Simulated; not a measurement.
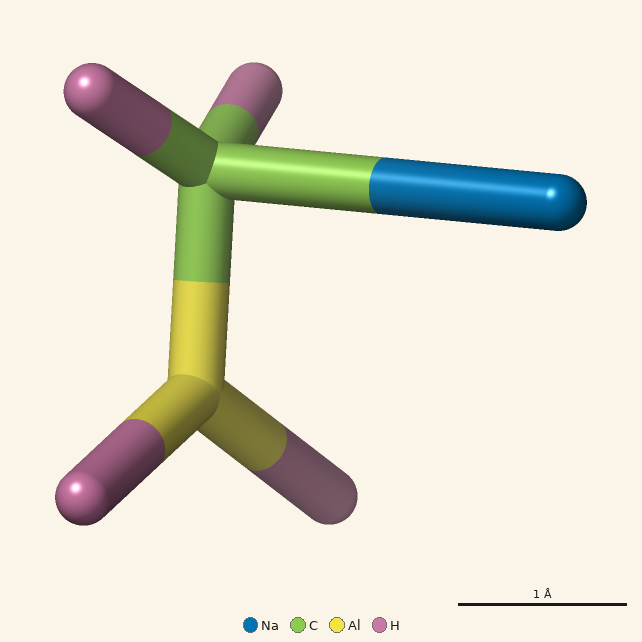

The structure as it stands in the input.

Input:

```yaml
crystal:
  periodic: [false, false, false]
  atoms:
    - {symbol: Na, position_ang: [-2.009060, -0.531239, 0.723894]}
    - {symbol: C, position_ang: [-0.075758, -0.128222, -0.681554]}
    - {symbol: Al, position_ang: [0.607138, 0.256264, 0.409167]}
    - {symbol: H, position_ang: [0.206580, -1.128231, -1.059550]}
    - {symbol: H, position_ang: [-0.381569, 0.706913, -1.337702]}
    - {symbol: H, position_ang: [0.380597, 1.805540, 0.761358]}
    - {symbol: H, position_ang: [1.272073, -0.981024, 1.184386]}
basis:
  gaussian: {orbitals: def2-SVP}
hamiltonian: {xc: pbe, dispersion: d4}
relax: {f_tol: 0.03, max_steps: 250}
```

Command:

```sh
dft run in.yaml --threads 2 --pin off --events-out ev --progress --plain --max-ram 4352MiB
```

What the program printed (its end):

```
mean field -12101.33076367 eV, -444.7157029884 hartree, gradient 1.7e-5 eV, S^2 0.000000; 1 other end points of the search recorded, 0 dependent functions left out
the calculation of the forces begins
reference -12101.33081472 eV, -444.7157048643 hartree; 17, 17 occupied and 50, 50 virtual orbitals, 758 factors
Total energy: -12101.44412648 eV, -444.7198689947 hartree
Atom 0 at    -2.285382    -0.680093     0.320709 Å, force     0.013172     0.002026    -0.011138 eV/Å
Atom 1 at    -0.249754    -0.203166    -0.807608 Å, force    -0.017750    -0.009731    -0.025122 eV/Å
Atom 2 at     0.836202     0.363665     0.635588 Å, force    -0.007599    -0.003435    -0.009139 eV/Å
Atom 3 at    -0.099016    -1.197203    -1.283381 Å, force     0.002189     0.006495     0.021436 eV/Å
Atom 4 at    -0.650769     0.526643    -1.545010 Å, force     0.004346     0.002708     0.021103 eV/Å
Atom 5 at     0.806417     1.898223     1.142089 Å, force     0.000691     0.007592     0.000384 eV/Å
Atom 6 at     1.642302    -0.708070     1.537612 Å, force     0.004952    -0.005655     0.002478 eV/Å
Dipole moment:    -1.430158    -0.443786     0.078901 e Å
```

Timing: the run behind this (7 atoms in its input) needed 7 s on 2 threads of Intel Xeon Platinum 8488C. The host was shared, so the time is rough. The program was a development build.
